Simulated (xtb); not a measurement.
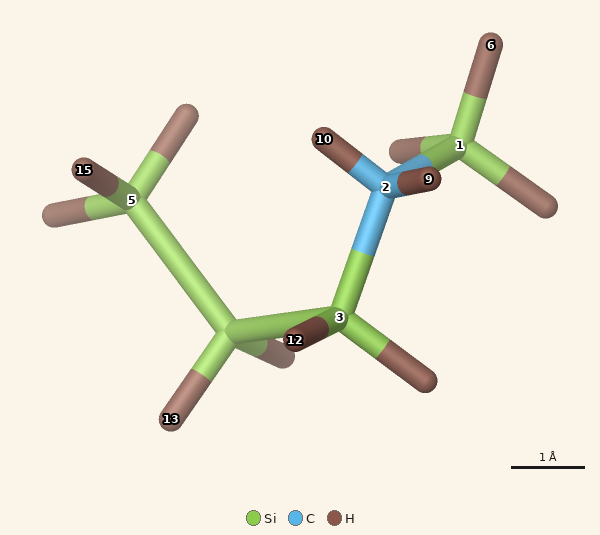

Figure 1. The input geometry (stick view, seen at a tilt; atoms are numbered from 1 in the order of the input). Bond lengths as drawn: C–H 1.09 Å, C–Si 1.90 to 1.91 Å, H–Si 1.46 to 1.47 Å and Si–Si 2.32 Å.

CH₁₂Si₄: frequency calculation (part 1 of 2)

- system: CH₁₂Si₄
- method: GFN2-xTB (xtb 6.7.1)

The geometry was optimised with GFN2-xTB.

The input (geom.xyz)
```
17

Si     1.06430     1.17498    -1.82241
C      1.55628     0.73743    -0.04404
Si     1.25041    -1.07107     0.47570
Si    -1.02488    -1.51108     0.47575
Si    -2.37685     0.23658     1.16776
H      1.35576     2.58606    -2.09377
H      1.82040     0.34575    -2.76324
H     -0.37063     0.93258    -2.00562
H      2.61285     0.96965     0.09193
H      1.01601     1.39386     0.64071
H      2.05400    -1.92648    -0.41069
H      1.84775    -1.24500     1.81244
H     -1.28707    -2.69566     1.31318
H     -1.45201    -1.96008    -0.86141
H     -1.92963     0.77994     2.45562
H     -3.79061    -0.10518     1.34503
H     -2.34606     1.35770     0.22304
```

File xtb.inp
```
$chrg 0
$spin 0
$hess
   sccacc=1
$end
```

Launch command:
```bash
xtb geom.xyz --gfn 2 -I xtb.inp --hess > out.txt
```

The program's output
```
* xtb version 6.7.1
   ID    Z sym.   atoms
    1   14 Si     1, 3-5
    2    6 C      2
    3    1 H      6-17

           -------------------------------------------------
          |                Calculation Setup                |
           -------------------------------------------------

          program call               : xtb geom.xyz --gfn 2 -I xtb.inp --hess
          coordinate file            : geom.xyz
          omp threads                :                     1

           -------------------------------------------------
          |                 G F N 2 - x T B                 |
           -------------------------------------------------

      * Hamiltonian:
        H0-scaling (s, p, d)           1.850000    2.230000    2.230000
        zeta-weighting                 0.500000
      * Dispersion:
        s8                             2.700000
        a1                             0.520000
        a2                             5.000000
        s9                             5.000000
      * Repulsion:
        kExp                           1.500000    1.000000
        rExp                           1.000000
      * Coulomb:
        alpha                          2.000000
        third order                    shell-resolved
        anisotropic                    true
        a3                             3.000000
        a5                             4.000000
        cn-shift                       1.200000
        cn-exp                         4.000000
        max-rad                        5.000000

          ...................................................
          :                      SETUP                      :
          :.................................................:
          :  # basis functions                  56          :
          :  # atomic orbitals                  52          :
          :  # shells                           26          :
          :  # electrons                        32          :
          :  max. iterations                   250          :
          :  Hamiltonian                  GFN2-xTB          :
          :  restarted?                      false          :
          :  GBSA solvation                  false          :
          :  PC potential                    false          :
          :  electronic temp.          300.0000000     K    :
          :  accuracy                    1.0000000          :
          :  -> integral cutoff          0.2500000E+02      :
          :  -> integral neglect         0.1000000E-07      :
          :  -> SCF convergence          0.1000000E-05 Eh   :
          :  -> wf. convergence          0.1000000E-03 e    :
          :  Broyden damping             0.4000000          :
          :  net charge                          0          :
          :  unpaired electrons                  0          :
          ...................................................

 iter      E             dE          RMSdq      gap      omega  full diag
   1    -15.1098894 -0.151099E+02  0.554E+00    4.25       0.0  T
   2    -15.2943967 -0.184507E+00  0.221E+00    3.86       1.0  T
   3    -15.2966665 -0.226983E-02  0.190E+00    3.87       1.0  T
   4    -15.2987616 -0.209500E-02  0.952E-01    3.86       1.0  T
   5    -15.2986243  0.137293E-03  0.467E-01    3.89       1.0  T
   6    -15.2988393 -0.215082E-03  0.235E-01    3.89       1.0  T
   7    -15.2988898 -0.504900E-04  0.664E-02    3.89       1.0  T
   8    -15.2988931 -0.326594E-05  0.239E-02    3.88       1.0  T
   9    -15.2988938 -0.682300E-06  0.129E-02    3.88       1.9  T
  10    -15.2988939 -0.138429E-06  0.784E-03    3.89       3.1  T
  11    -15.2988940 -0.379125E-07  0.507E-03    3.89       4.8  T
  12    -15.2988940 -0.267151E-07  0.190E-03    3.89      12.8  T
  13    -15.2988940 -0.313272E-08  0.725E-04    3.89      33.4  T
  14    -15.2988940 -0.429615E-09  0.187E-04    3.89     130.0  T

   *** convergence criteria satisfied after 14 iterations ***

         #    Occupation            Energy/Eh            Energy/eV
      -------------------------------------------------------------
         1        2.0000           -0.7741288             -21.0651
       ...           ...                  ...                  ...
        10        2.0000           -0.4254700             -11.5776
        11        2.0000           -0.4237776             -11.5316
        12        2.0000           -0.4211788             -11.4609
        13        2.0000           -0.4108384             -11.1795
        14        2.0000           -0.3937822             -10.7154
        15        2.0000           -0.3800688             -10.3422
        16        2.0000           -0.3546370              -9.6502 (HOMO)
        17                         -0.2118624              -5.7651 (LUMO)
        18                         -0.2078982              -5.6572
        19                         -0.1929593              -5.2507
        20                         -0.1832116              -4.9854
        21                         -0.1772654              -4.8236
       ...                                ...                  ...
        52                          0.9001646              24.4947
      -------------------------------------------------------------
                  HL-Gap            0.1427746 Eh            3.8851 eV
             Fermi-level           -0.2832497 Eh           -7.7076 eV

 SCC (total)                   0 d,  0 h,  0 min,  0.073 sec
 SCC setup                      ...        0 min,  0.000 sec (  0.236%)
 Dispersion                     ...        0 min,  0.000 sec (  0.170%)
 classical contributions        ...        0 min,  0.000 sec (  0.061%)
 integral evaluation            ...        0 min,  0.011 sec ( 14.611%)
 iterations                     ...        0 min,  0.037 sec ( 50.502%)
 molecular gradient             ...        0 min,  0.025 sec ( 34.071%)
 printout                       ...        0 min,  0.000 sec (  0.318%)

         :::::::::::::::::::::::::::::::::::::::::::::::::::::
         ::                     SUMMARY                     ::
         :::::::::::::::::::::::::::::::::::::::::::::::::::::
         :: total energy             -15.139497341695 Eh    ::
         :: gradient norm              0.000127611452 Eh/a0 ::
         :: HOMO-LUMO gap              3.885095430113 eV    ::
         ::.................................................::
         :: SCC energy               -15.298823651393 Eh    ::
         :: -> isotropic ES            0.035707442453 Eh    ::
         :: -> anisotropic ES          0.004777411600 Eh    ::
         :: -> anisotropic XC          0.010162842744 Eh    ::
         :: -> dispersion             -0.014812753506 Eh    ::
         :: repulsion energy           0.159326309699 Eh    ::
         :: add. restraining           0.000000000000 Eh    ::
         :: total charge              -0.000000000000 e     ::
         :::::::::::::::::::::::::::::::::::::::::::::::::::::

           -------------------------------------------------
          |                Numerical Hessian                |
           -------------------------------------------------
step length          :   0.00500
SCC accuracy         :   1.00000
Hessian scale factor :   1.00000
frozen atoms in %    :   0.00000    0
RMS gradient         :   0.00013
estimated CPU  time      0.04 min

writing file <hessian>.

 projected vibrational frequencies (cm⁻¹)
eigval :       -0.00    -0.00     0.00     0.00     0.00     0.00
eigval :       23.95    39.46    60.96    69.42   107.54   143.83
eigval :      196.59   323.68   378.52   392.39   433.00   455.35
eigval :      485.90   494.29   516.85   551.69   561.17   602.29
eigval :      637.75   704.05   734.54   789.11   793.16   793.84
eigval :      799.40   815.50   821.65   823.79   831.45   847.94
eigval :     1023.65  1136.30  1461.98  2135.56  2143.37  2155.80
eigval :     2184.09  2213.31  2220.33  2232.62  2234.54  2238.85
eigval :     2255.62  2957.27  2976.11
           -------------------------------------------------
          |                Property Printout                |
           -------------------------------------------------

    * Orbital Energies and Occupations

         #    Occupation            Energy/Eh            Energy/eV
      -------------------------------------------------------------
         1        2.0000           -0.7741293             -21.0651
       ...           ...                  ...                  ...
         4        2.0000           -0.6158954             -16.7594
         5        2.0000           -0.5402158             -14.7000
         6        2.0000           -0.4672135             -12.7135
         7        2.0000           -0.4355595             -11.8522
         8        2.0000           -0.4289921             -11.6735
         9        2.0000           -0.4267772             -11.6132
        10        2.0000           -0.4254704             -11.5776
        11        2.0000           -0.4237777             -11.5316
        12        2.0000           -0.4211790             -11.4609
        13        2.0000           -0.4108382             -11.1795
        14        2.0000           -0.3937821             -10.7154
        15        2.0000           -0.3800691             -10.3422
        16        2.0000           -0.3546374              -9.6502 (HOMO)
        17                         -0.2118628              -5.7651 (LUMO)
        18                         -0.2078986              -5.6572
        19                         -0.1929598              -5.2507
        20                         -0.1832120              -4.9855
        21                         -0.1772659              -4.8237
        22                         -0.1730208              -4.7081
        23                         -0.1662850              -4.5248
        24                         -0.1612000              -4.3865
        25                         -0.1541591              -4.1949
        26                         -0.1353438              -3.6829
        27                         -0.1295864              -3.5262
       ...                                ...                  ...
        52                          0.9001644              24.4947
      -------------------------------------------------------------
                  HL-Gap            0.1427746 Eh            3.8851 eV
             Fermi-level           -0.2832501 Eh           -7.7076 eV
```

The xtb run behind this (17 atoms in its input) took 3.2 s of wall time on one thread of Intel Xeon at 2.5 GHz (Skylake/Cascade Lake). The host was shared with other jobs.
